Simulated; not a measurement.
# SnPb: crystal structure

SnPb in the tetragonal space group P4/mmm, a = 3.459 Å and c = 4.743 Å. The picture shows the structure after relaxing cell and atoms with PBEsol.

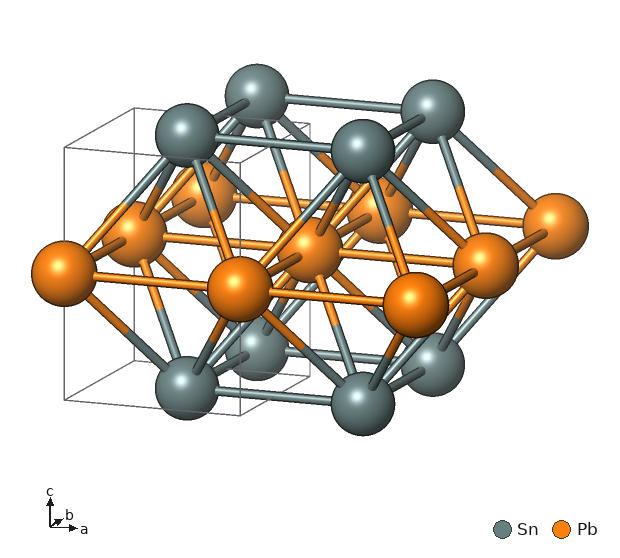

The frame is the conventional cell.

Each Sn has eight Pb and four Sn neighbours, 3.41–3.46 Å away, at the corners of a cuboctahedron. Each Pb has eight Sn and four Pb neighbours, 3.41–3.46 Å away, at the corners of a cuboctahedron.

With 1 formula unit in a cell of 56.7 Å³ the density is 9.54 g/cm³. This arrangement was built for the calculation; it isn't taken from a measured crystal.

Measured cost: 29 s on 4 threads of Arm Neoverse V1, shared host (cell relaxation, PBEsol, SnPb, 2 atoms, k-mesh 12×12×10, cutoff 420 eV).
